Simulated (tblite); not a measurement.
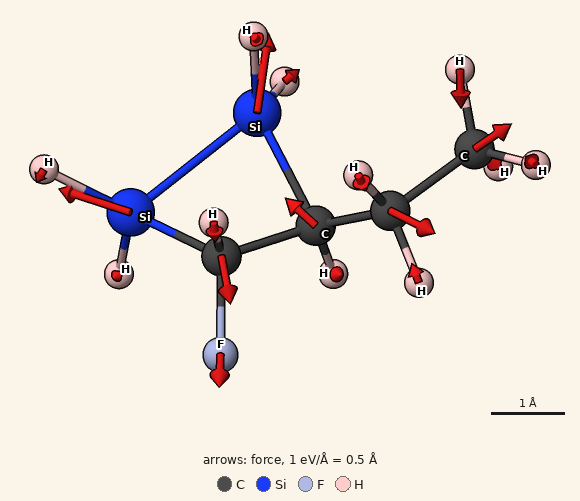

Starting geometry of C4H11FSi2 with the computed forces as red arrows. A ball-and-stick model, seen at a tilt.

Level of theory: GFN2-xTB geometry optimisation, gas phase in tblite. 

Q: Is this structure relaxed? If not, where do the atoms go?

A: It isn't relaxed: the largest force vector, on Si atoms, is 2.39 eV/Å. The final displacements have little in common with the starting forces (cosine between the two patterns 0.26). The energy falls by 0.870 eV in 82 geometry steps. The largest moves after the best rigid fit, 0.54 Å, are those of H atoms. Largest moves by element: H 0.54 Å, F 0.49 Å, C 0.22 Å, Si 0.16 Å. Near-neighbour distances that change, for instance: Si–Si 2.233 → 2.330 Å, C–Si 1.851 → 1.945 Å, C–Si 1.876 → 1.933 Å, C–C 1.473 → 1.523 Å. Among the angles between lasting bonds that change: Si–Si–H 113.9° → 124.2°, H–Si–H 117.7° → 107.6°, Si–Si–H 115.0° → 124.7°. Among other motions, torsion angles change about C–C by about 20°.

The GFN2-xTB geometry optimisation behind this (18 atoms in its input) needed 1.1 s of wall time on one thread of Arm Neoverse N1, with a peak memory of 0.18 GiB. The host was shared with other jobs, which can slow a run.
